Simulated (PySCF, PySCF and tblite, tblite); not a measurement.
# C9H9FO: conformers and averaged spectra

Which conformers does C9H9FO (`C=Cc1c(O)cccc1CF`) populate, and what do their averaged NMR parameters look like?

Computed with tblite 0.8.0 (tight binding) and PySCF 2.14.0 (DFT, with response routines of our own); each step states its level. Atoms count from 0 throughout.

### Step 1. The molecule as given

20 atoms, charge 0, multiplicity 1; geometry from: MMFF94s geometry.

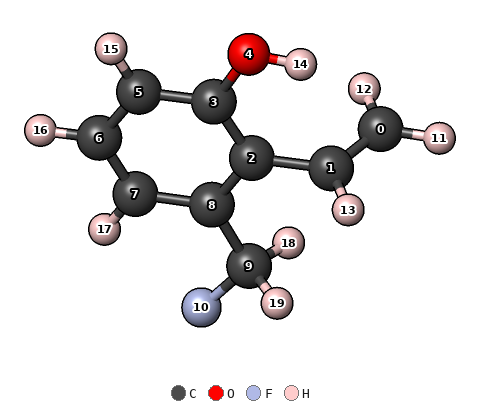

The starting geometry (carbon dark grey, oxygen red, fluorine light blue, hydrogen pink), atoms numbered.

### Step 2. GFN2-xTB relaxation, conformer 1

The job: settings as JSON, then the geometry in Å.

```
{"job": {"xc": "GFN2-xTB", "basis": "xTB", "kind": "relax"}, "charge": 0, "multiplicity": 1}
C     -0.795600    -2.567400    -0.145500
C     -0.235500    -1.659500     0.652600
C      0.250600    -0.368200     0.166500
C      1.506000    -0.231800    -0.446700
O      2.360800    -1.299100    -0.590900
C      1.959700     0.988500    -0.909900
C      1.161500     2.121300    -0.793000
C     -0.093600     2.019700    -0.197300
C     -0.569000     0.778600     0.281900
C     -1.951400     0.711400     0.904800
F     -2.568400     1.924900     0.991400
H     -1.155600    -3.519900     0.246600
H     -0.952400    -2.375200    -1.195600
H     -0.091800    -1.856900     1.720900
H      1.907700    -2.094100    -0.293000
H      2.944300     1.064100    -1.353400
H      1.515100     3.081800    -1.152500
H     -0.720200     2.901800    -0.118900
H     -2.599200     0.074300     0.304900
H     -1.878200     0.316500     1.924100
```

The run is started by

```console
$ OMP_NUM_THREADS=1 python ens_run.py task.json out
```

This one command runs the whole study; its stages follow in the order run.

The program printed:

```text
step      E/eV     max force
  0    -887.53827    1.329
  1    -887.58886    0.555
  2    -887.60157    0.363
  3    -887.60930    0.199
  4    -887.61280    0.156
  5    -887.61529    0.101
  6    -887.61701    0.092
  7    -887.61917    0.096
  8    -887.62076    0.086
  9    -887.62181    0.106
 10    -887.62258    0.107
 11    -887.62345    0.094
 12    -887.62450    0.079
 13    -887.62560    0.084
 14    -887.62652    0.080
 15    -887.62723    0.059
 16    -887.62780    0.052
 17    -887.62828    0.059
 18    -887.62864    0.057
 19    -887.62892    0.046
 20    -887.62921    0.039
 21    -887.62958    0.054
 22    -887.63000    0.059
 23    -887.63042    0.049
 24    -887.63082    0.056
 25    -887.63131    0.054
 26    -887.63203    0.074
 27    -887.63307    0.084
 28    -887.63437    0.092
 29    -887.63588    0.110
 30    -887.63798    0.127
 31    -887.64089    0.124
 32    -887.64406    0.150
 33    -887.64736    0.137
 34    -887.65117    0.173
 35    -887.65492    0.183
 36    -887.64801    0.602
 37    -887.66076    0.109
 38    -887.66314    0.083
 39    -887.66665    0.296
 40    -887.66926    0.096
 41    -887.67105    0.089
 42    -887.67577    0.070
 43    -887.67668    0.079
 44    -887.67802    0.087
 45    -887.67942    0.083
 46    -887.68107    0.080
 47    -887.68262    0.084
 48    -887.68393    0.072
 49    -887.68484    0.099
 50    -887.68556    0.060
 51    -887.68620    0.050
 52    -887.68688    0.053
 53    -887.68751    0.051
 54    -887.68813    0.055
 55    -887.68860    0.051
 56    -887.68903    0.043
 57    -887.68939    0.038
 58    -887.68939    0.038
 59    -887.68952    0.033
 60    -887.68969    0.041
 61    -887.68974    0.029
 62    -887.68982    0.030
 63    -887.68992    0.028
 64    -887.68997    0.023
 65    -887.69002    0.021
 66    -887.69007    0.019
 67    -887.69012    0.019
 68    -887.69018    0.020
 69    -887.69022    0.015
 70    -887.69024    0.012
 71    -887.69027    0.012
 72    -887.69029    0.011
 73    -887.69032    0.012
 74    -887.69035    0.012
 75    -887.69037    0.010
 76    -887.69040    0.012
 77    -887.69043    0.014
 78    -887.69046    0.012
 79    -887.69049    0.013
 80    -887.69052    0.014
 81    -887.69055    0.014
 82    -887.69059    0.013
 83    -887.69062    0.012
 84    -887.69064    0.009
 85    -887.69066    0.012
 86    -887.69068    0.010
 87    -887.69069    0.011
 88    -887.69071    0.008
 89    -887.69072    0.009
 90    -887.69074    0.009
 91    -887.69075    0.008
 92    -887.69076    0.005
 93    -887.69077    0.005
 94    -887.69077    0.005
 95    -887.69078    0.006
 96    -887.69078    0.007
 97    -887.69079    0.007
 98    -887.69080    0.006
 99    -887.69080    0.004
```

Run time: 0.78 s. Hardware: 1 thread of Arm Neoverse V1, shared host.

Gain 0.153 eV; displacement 0.31 Å root mean square.

**GFN2-xTB relaxation, conformer 2**

The job: settings as JSON, then the geometry in Å.

```
{"job": {"xc": "GFN2-xTB", "basis": "xTB", "kind": "relax"}, "charge": 0, "multiplicity": 1}
C     -0.060100    -2.690300     0.443200
C      0.290600    -1.487600     0.915000
C     -0.137000    -0.230400     0.320500
C     -1.490900     0.194500     0.364200
O     -2.468200    -0.537500     1.012800
C     -1.909500     1.380800    -0.214200
C     -0.978200     2.197900    -0.860000
C      0.366700     1.815600    -0.911000
C      0.797200     0.600200    -0.333200
C      2.244100     0.223400    -0.425900
F      2.850100     0.130800     0.786100
H      0.293300    -3.604500     0.904300
H     -0.726400    -2.784800    -0.409200
H      0.977900    -1.410900     1.768800
H     -2.048900    -1.288700     1.439800
H     -2.950900     1.679400    -0.142900
H     -1.298900     3.133300    -1.304300
H      1.068700     2.460000    -1.418100
H      2.357900    -0.734800    -0.935200
H      2.817100     0.964400    -1.004000
```

The program printed:

```text
step      E/eV     max force
  0    -887.54437    1.398
  1    -887.61191    0.829
  2    -887.62808    0.431
  3    -887.63708    0.215
  4    -887.64171    0.151
  5    -887.64492    0.113
  6    -887.64739    0.106
  7    -887.64972    0.123
  8    -887.65196    0.099
  9    -887.65384    0.092
 10    -887.65512    0.102
 11    -887.65619    0.102
 12    -887.65745    0.083
 13    -887.65891    0.090
 14    -887.66023    0.084
 15    -887.66129    0.086
 16    -887.66229    0.095
 17    -887.66333    0.073
 18    -887.66418    0.071
 19    -887.66471    0.057
 20    -887.66512    0.051
 21    -887.66562    0.060
 22    -887.66633    0.075
 23    -887.66719    0.075
 24    -887.66804    0.072
 25    -887.66881    0.083
 26    -887.66953    0.069
 27    -887.67031    0.076
 28    -887.67123    0.078
 29    -887.67241    0.088
 30    -887.67391    0.093
 31    -887.67558    0.091
 32    -887.67711    0.081
 33    -887.67837    0.073
 34    -887.67951    0.072
 35    -887.68066    0.065
 36    -887.68168    0.064
 37    -887.68245    0.056
 38    -887.68312    0.056
 39    -887.68377    0.065
 40    -887.68445    0.068
 41    -887.68513    0.057
 42    -887.68586    0.054
 43    -887.68629    0.054
 44    -887.68680    0.048
 45    -887.68720    0.043
 46    -887.68760    0.042
 47    -887.68793    0.036
 48    -887.68793    0.036
 49    -887.68806    0.028
 50    -887.68826    0.026
 51    -887.68834    0.022
 52    -887.68847    0.028
 53    -887.68857    0.027
 54    -887.68866    0.026
 55    -887.68877    0.021
 56    -887.68886    0.023
 57    -887.68893    0.021
 58    -887.68898    0.015
 59    -887.68902    0.014
 60    -887.68905    0.012
 61    -887.68907    0.013
 62    -887.68910    0.013
 63    -887.68913    0.013
 64    -887.68916    0.013
 65    -887.68918    0.011
 66    -887.68919    0.009
 67    -887.68921    0.010
 68    -887.68922    0.008
 69    -887.68923    0.008
 70    -887.68924    0.007
 71    -887.68924    0.007
 72    -887.68925    0.010
 73    -887.68926    0.008
 74    -887.68927    0.006
 75    -887.68927    0.005
 76    -887.68928    0.007
 77    -887.68929    0.008
 78    -887.68929    0.007
 79    -887.68930    0.005
 80    -887.68931    0.006
 81    -887.68931    0.006
 82    -887.68932    0.006
 83    -887.68932    0.005
 84    -887.68933    0.004
 85    -887.68933    0.005
 86    -887.68934    0.005
 87    -887.68934    0.004
 88    -887.68934    0.004
```

Run time: 0.66 s. Hardware: 1 thread of Arm Neoverse V1, shared host.

The energy fell by 0.145 eV, and the atoms moved 0.17 Å (root mean square).

### Step 3. GFN2-xTB relaxation, conformer 3

The job: settings as JSON, then the geometry in Å.

```
{"job": {"xc": "GFN2-xTB", "basis": "xTB", "kind": "relax"}, "charge": 0, "multiplicity": 1}
C     -1.525900     2.236700     0.350800
C     -0.337100     1.858700    -0.103900
C      0.191600     0.479400     0.055100
C      1.319400     0.274000     0.842600
O      1.917900     1.332400     1.476600
C      1.846200    -1.012000     1.025200
C      1.252900    -2.094000     0.392900
C      0.140700    -1.897200    -0.410200
C     -0.401900    -0.620900    -0.605500
C     -1.605400    -0.459000    -1.508500
F     -1.897200    -1.587900    -2.228400
H     -1.854300     3.270100     0.254400
H     -2.218000     1.555800     0.860100
H      0.356600     2.572700    -0.539300
H      2.653500     1.019300     2.012400
H      2.723600    -1.176400     1.660300
H      1.658700    -3.093900     0.530900
H     -0.316400    -2.766600    -0.910800
H     -2.492000    -0.217000    -0.918100
H     -1.418100     0.336700    -2.239300
```

The program printed:

```text
step      E/eV     max force
  0    -887.52952    0.988
  1    -887.56860    0.433
  2    -887.58428    0.271
  3    -887.59362    0.191
  4    -887.59721    0.132
  5    -887.59997    0.105
  6    -887.60208    0.148
  7    -887.60439    0.181
  8    -887.60577    0.099
  9    -887.60644    0.079
 10    -887.60690    0.074
 11    -887.60757    0.067
 12    -887.60834    0.065
 13    -887.60909    0.060
 14    -887.60968    0.045
 15    -887.61011    0.053
 16    -887.61044    0.053
 17    -887.61069    0.042
 18    -887.61091    0.037
 19    -887.61091    0.037
 20    -887.61101    0.033
 21    -887.61122    0.025
 22    -887.61129    0.027
 23    -887.61147    0.035
 24    -887.61169    0.058
 25    -887.61190    0.040
 26    -887.61210    0.044
 27    -887.61232    0.044
 28    -887.61264    0.052
 29    -887.61317    0.083
 30    -887.61398    0.097
 31    -887.61510    0.086
 32    -887.61651    0.105
 33    -887.61828    0.110
 34    -887.62054    0.133
 35    -887.62338    0.166
 36    -887.62697    0.159
 37    -887.63137    0.157
 38    -887.63435    0.313
 39    -887.62958    0.317
 40    -887.64308    0.165
 41    -887.64574    0.118
 42    -887.64945    0.118
 43    -887.65072    0.084
 44    -887.65200    0.081
 45    -887.65276    0.087
 46    -887.65331    0.068
 47    -887.65405    0.050
 48    -887.65435    0.038
 49    -887.65459    0.028
 50    -887.65467    0.018
 51    -887.65474    0.018
 52    -887.65480    0.017
 53    -887.65486    0.016
 54    -887.65490    0.014
 55    -887.65493    0.010
 56    -887.65495    0.010
 57    -887.65498    0.010
 58    -887.65499    0.010
 59    -887.65501    0.009
 60    -887.65502    0.007
 61    -887.65504    0.007
 62    -887.65505    0.008
 63    -887.65507    0.010
 64    -887.65509    0.010
 65    -887.65512    0.011
 66    -887.65514    0.009
 67    -887.65516    0.010
 68    -887.65518    0.010
 69    -887.65519    0.008
 70    -887.65521    0.007
 71    -887.65522    0.007
 72    -887.65523    0.008
 73    -887.65524    0.008
 74    -887.65526    0.008
 75    -887.65527    0.007
 76    -887.65528    0.007
 77    -887.65529    0.007
 78    -887.65531    0.008
 79    -887.65532    0.008
 80    -887.65532    0.007
 81    -887.65533    0.005
 82    -887.65533    0.004
```

It took 0.62 s on 1 thread of Arm Neoverse V1, shared host.

The energy fell by 0.126 eV, and the atoms moved 0.27 Å (root mean square).

GFN2-xTB relaxation, conformer 4:

The job: settings as JSON, then the geometry in Å.

```
{"job": {"xc": "GFN2-xTB", "basis": "xTB", "kind": "relax"}, "charge": 0, "multiplicity": 1}
C      1.723300    -2.071800    -0.461300
C      0.500700    -1.816800     0.049700
C     -0.146600    -0.510300    -0.004500
C     -1.431700    -0.420700    -0.609800
O     -2.022400    -1.572500    -1.072000
C     -2.112800     0.785700    -0.720900
C     -1.516800     1.953300    -0.241100
C     -0.259300     1.898100     0.377800
C      0.423800     0.667200     0.518700
C      1.750900     0.686900     1.217200
F      2.781100     0.965500     0.363200
H      2.135600    -3.069500    -0.415100
H      2.293300    -1.296900    -0.945900
H     -0.072300    -2.625600     0.501300
H     -2.848800    -1.324000    -1.530400
H     -3.090100     0.844100    -1.170100
H     -2.030600     2.906400    -0.330800
H      0.180000     2.809100     0.744300
H      1.761000     1.458300     2.001600
H      1.976700    -0.255900     1.725100
```

The program printed:

```text
step      E/eV     max force
  0    -887.50925    1.489
  1    -887.56590    1.377
  2    -887.58915    0.307
  3    -887.60014    0.314
  4    -887.60861    0.201
  5    -887.61246    0.158
  6    -887.61608    0.144
  7    -887.61926    0.169
  8    -887.62194    0.129
  9    -887.62367    0.106
 10    -887.62483    0.104
 11    -887.62589    0.097
 12    -887.62708    0.083
 13    -887.62828    0.070
 14    -887.62930    0.070
 15    -887.63018    0.087
 16    -887.63111    0.089
 17    -887.63206    0.066
 18    -887.63277    0.056
 19    -887.63318    0.040
 20    -887.63348    0.046
 21    -887.63382    0.045
 22    -887.63423    0.043
 23    -887.63467    0.049
 24    -887.63513    0.053
 25    -887.63566    0.062
 26    -887.63632    0.058
 27    -887.63708    0.072
 28    -887.63783    0.071
 29    -887.63855    0.063
 30    -887.63926    0.073
 31    -887.63997    0.084
 32    -887.64063    0.076
 33    -887.64124    0.067
 34    -887.64187    0.067
 35    -887.64249    0.060
 36    -887.64297    0.041
 37    -887.64330    0.043
 38    -887.64360    0.043
 39    -887.64397    0.048
 40    -887.64436    0.044
 41    -887.64465    0.032
 42    -887.64465    0.032
 43    -887.64476    0.027
 44    -887.64498    0.029
 45    -887.64505    0.025
 46    -887.64520    0.030
 47    -887.64529    0.027
 48    -887.64538    0.023
 49    -887.64547    0.027
 50    -887.64559    0.027
 51    -887.64571    0.027
 52    -887.64582    0.025
 53    -887.64592    0.029
 54    -887.64601    0.024
 55    -887.64610    0.024
 56    -887.64617    0.023
 57    -887.64624    0.021
 58    -887.64629    0.017
 59    -887.64633    0.017
 60    -887.64637    0.017
 61    -887.64640    0.014
 62    -887.64642    0.011
 63    -887.64645    0.011
 64    -887.64647    0.012
 65    -887.64649    0.014
 66    -887.64651    0.012
 67    -887.64654    0.014
 68    -887.64656    0.014
 69    -887.64658    0.010
 70    -887.64661    0.015
 71    -887.64664    0.015
 72    -887.64666    0.016
 73    -887.64669    0.015
 74    -887.64672    0.013
 75    -887.64675    0.015
 76    -887.64679    0.016
 77    -887.64682    0.012
 78    -887.64684    0.011
 79    -887.64686    0.012
 80    -887.64689    0.010
 81    -887.64691    0.009
 82    -887.64693    0.011
 83    -887.64695    0.012
 84    -887.64697    0.010
 85    -887.64699    0.007
 86    -887.64699    0.006
 87    -887.64700    0.005
 88    -887.64701    0.005
 89    -887.64701    0.005
 90    -887.64701    0.003
```

It took 0.67 s on 1 thread of Arm Neoverse V1, shared host.

Relaxing gained 0.138 eV and moved the atoms by 0.13 Å on average (rms).

### Step 4. GFN2-xTB relaxation, conformer 5

The job: settings as JSON, then the geometry in Å.

```
{"job": {"xc": "GFN2-xTB", "basis": "xTB", "kind": "relax"}, "charge": 0, "multiplicity": 1}
C     -1.007000    -2.333400    -0.738700
C     -0.052000    -1.813600     0.020800
C      0.323100    -0.397100    -0.009300
C      1.507400     0.013700    -0.648700
O      2.353300    -0.881200    -1.247000
C      1.888300     1.343000    -0.684400
C      1.078300     2.318500    -0.116500
C     -0.110000     1.948800     0.509600
C     -0.499800     0.589200     0.580000
C     -1.812500     0.256400     1.261000
F     -2.855100     0.196100     0.381800
H     -1.266700    -3.389500    -0.690000
H     -1.598600    -1.710400    -1.410100
H      0.530500    -2.444700     0.706500
H      1.882100    -1.716400    -1.350300
H      2.818600     1.626900    -1.159000
H      1.368600     3.365200    -0.153900
H     -0.750200     2.714500     0.933000
H     -1.753900    -0.692500     1.797900
H     -2.049800     1.017200     2.014400
```

The program printed:

```text
step      E/eV     max force
  0    -887.51252    1.185
  1    -887.56109    0.423
  2    -887.57660    0.295
  3    -887.58760    0.219
  4    -887.59147    0.158
  5    -887.59447    0.128
  6    -887.59663    0.160
  7    -887.59937    0.136
  8    -887.60167    0.105
  9    -887.60344    0.121
 10    -887.60498    0.115
 11    -887.60654    0.088
 12    -887.60790    0.079
 13    -887.60900    0.082
 14    -887.61001    0.085
 15    -887.61111    0.085
 16    -887.61215    0.072
 17    -887.61285    0.052
 18    -887.61322    0.034
 19    -887.61322    0.034
 20    -887.61335    0.028
 21    -887.61366    0.032
 22    -887.61378    0.030
 23    -887.61405    0.039
 24    -887.61427    0.046
 25    -887.61450    0.048
 26    -887.61470    0.033
 27    -887.61489    0.031
 28    -887.61510    0.039
 29    -887.61531    0.033
 30    -887.61552    0.034
 31    -887.61576    0.038
 32    -887.61605    0.042
 33    -887.61642    0.044
 34    -887.61684    0.048
 35    -887.61724    0.042
 36    -887.61764    0.049
 37    -887.61808    0.061
 38    -887.61859    0.071
 39    -887.61910    0.058
 40    -887.61955    0.050
 41    -887.61993    0.042
 42    -887.62026    0.046
 43    -887.62059    0.042
 44    -887.62089    0.049
 45    -887.62117    0.051
 46    -887.62146    0.039
 47    -887.62182    0.041
 48    -887.62227    0.052
 49    -887.62287    0.053
 50    -887.62356    0.056
 51    -887.62424    0.060
 52    -887.62478    0.069
 53    -887.62516    0.110
 54    -887.62578    0.065
 55    -887.62657    0.057
 56    -887.62726    0.081
 57    -887.62806    0.084
 58    -887.62876    0.071
 59    -887.62931    0.047
 60    -887.62971    0.045
 61    -887.63005    0.040
 62    -887.63040    0.041
 63    -887.63072    0.039
 64    -887.63102    0.037
 65    -887.63128    0.054
 66    -887.63164    0.054
 67    -887.63208    0.041
 68    -887.63250    0.045
 69    -887.63282    0.047
 70    -887.63332    0.053
 71    -887.63386    0.056
 72    -887.63433    0.037
 73    -887.63457    0.036
 74    -887.63470    0.031
 75    -887.63485    0.025
 76    -887.63504    0.027
 77    -887.63524    0.030
 78    -887.63543    0.036
 79    -887.63562    0.032
 80    -887.63585    0.027
 81    -887.63609    0.029
 82    -887.63627    0.031
 83    -887.63638    0.029
 84    -887.63647    0.022
 85    -887.63658    0.019
 86    -887.63666    0.023
 87    -887.63676    0.025
 88    -887.63683    0.020
 89    -887.63690    0.015
 90    -887.63694    0.013
 91    -887.63697    0.016
 92    -887.63700    0.019
 93    -887.63704    0.018
 94    -887.63708    0.015
 95    -887.63711    0.013
 96    -887.63714    0.010
 97    -887.63716    0.009
 98    -887.63718    0.009
 99    -887.63719    0.008
100    -887.63720    0.008
101    -887.63721    0.007
102    -887.63722    0.007
103    -887.63723    0.006
104    -887.63723    0.006
105    -887.63724    0.005
106    -887.63724    0.004
```

Run time: 0.81 s. Hardware: 1 thread of Arm Neoverse V1, shared host.

Relaxing gained 0.125 eV and moved the atoms by 0.22 Å on average (rms).

**GFN2-xTB relaxation, conformer 6**

The job: settings as JSON, then the geometry in Å.

```
{"job": {"xc": "GFN2-xTB", "basis": "xTB", "kind": "relax"}, "charge": 0, "multiplicity": 1}
C      2.786300    -0.006500    -0.238400
C      1.725300     0.444300     0.458400
C      0.369400    -0.052800     0.251600
C     -0.003300    -1.359500     0.572600
O      0.932600    -2.214400     1.123800
C     -1.310100    -1.829500     0.385200
C     -2.268900    -0.969400    -0.139500
C     -1.925600     0.344300    -0.462500
C     -0.614800     0.810900    -0.285200
C     -0.302700     2.239100    -0.647400
F     -0.093800     3.027800     0.437500
H      3.769800     0.379300    -0.046700
H      2.664000    -0.767500    -0.989600
H      1.855800     1.203800     1.227900
H      0.507700    -3.049600     1.334000
H     -1.587700    -2.844500     0.656700
H     -3.286900    -1.320700    -0.278500
H     -2.704900     0.990300    -0.864900
H      0.592700     2.291600    -1.279700
H     -1.110200     2.693600    -1.218500
```

The program printed:

```text
step      E/eV     max force
  0    -887.48193    1.667
  1    -887.53324    1.585
  2    -887.55910    0.307
  3    -887.56745    0.243
  4    -887.57474    0.172
  5    -887.57771    0.126
  6    -887.58073    0.128
  7    -887.58299    0.140
  8    -887.58494    0.101
  9    -887.58628    0.075
 10    -887.58722    0.079
 11    -887.58796    0.077
 12    -887.58871    0.068
 13    -887.58948    0.058
 14    -887.59020    0.060
 15    -887.59081    0.065
 16    -887.59140    0.061
 17    -887.59198    0.061
 18    -887.59247    0.048
 19    -887.59278    0.036
 20    -887.59278    0.036
 21    -887.59291    0.029
 22    -887.59319    0.042
 23    -887.59329    0.032
 24    -887.59348    0.053
 25    -887.59372    0.054
 26    -887.59388    0.029
 27    -887.59406    0.034
 28    -887.59427    0.047
 29    -887.59456    0.064
 30    -887.59491    0.057
 31    -887.59532    0.047
 32    -887.59580    0.053
 33    -887.59650    0.078
 34    -887.59749    0.089
 35    -887.59861    0.080
 36    -887.59959    0.086
 37    -887.60060    0.091
 38    -887.60188    0.110
 39    -887.60359    0.122
 40    -887.60549    0.129
 41    -887.60695    0.099
 42    -887.60651    0.253
 43    -887.60874    0.083
 44    -887.60936    0.070
 45    -887.61118    0.074
 46    -887.61184    0.076
 47    -887.61315    0.077
 48    -887.61390    0.068
 49    -887.61457    0.066
 50    -887.61512    0.065
 51    -887.61574    0.063
 52    -887.61627    0.055
 53    -887.61670    0.066
 54    -887.61710    0.045
 55    -887.61751    0.041
 56    -887.61786    0.053
 57    -887.61830    0.069
 58    -887.61869    0.068
 59    -887.61906    0.047
 60    -887.61934    0.029
 61    -887.61954    0.026
 62    -887.61968    0.027
 63    -887.61980    0.025
 64    -887.61991    0.020
 65    -887.62000    0.018
 66    -887.62007    0.019
 67    -887.62015    0.019
 68    -887.62022    0.020
 69    -887.62028    0.017
 70    -887.62033    0.016
 71    -887.62038    0.018
 72    -887.62044    0.020
 73    -887.62050    0.023
 74    -887.62055    0.017
 75    -887.62061    0.015
 76    -887.62066    0.015
 77    -887.62071    0.017
 78    -887.62076    0.022
 79    -887.62081    0.017
 80    -887.62089    0.021
 81    -887.62100    0.026
 82    -887.62112    0.022
 83    -887.62121    0.023
 84    -887.62127    0.018
 85    -887.62132    0.015
 86    -887.62137    0.022
 87    -887.62142    0.011
 88    -887.62145    0.012
 89    -887.62147    0.010
 90    -887.62149    0.008
 91    -887.62150    0.009
 92    -887.62151    0.006
 93    -887.62152    0.005
 94    -887.62152    0.004
 95    -887.62153    0.004
 96    -887.62153    0.004
```

Wall time 0.73 s (1 thread of Arm Neoverse V1, shared host).

Gain 0.140 eV; displacement 0.26 Å root mean square.

(Part 1 of 4 ends here.)
